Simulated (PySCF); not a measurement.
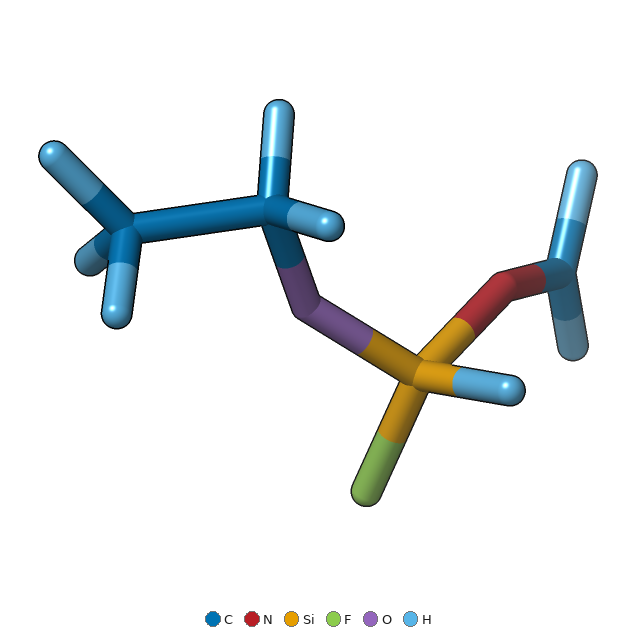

Geometry: a frame of a GFN2-xTB molecular-dynamics simulation, not a minimum. Method: PBE0/pcSseg-1, gas phase (PySCF 2.14.0).

What does the calculation give?

The species is C3H8FNOSi (`C=N[Si@H](F)OCC`).
- dipole moment: 1.73 D
- HOMO energy (Kohn–Sham orbital): −6.85 eV
- LUMO energy (Kohn–Sham orbital): −1.12 eV
- HOMO–LUMO gap: 5.73 eV

Time and hardware: the PBE0/pcSseg-1 NMR shielding run behind this (15 atoms in its input) took 55 s of wall time on one thread (processor not recorded).
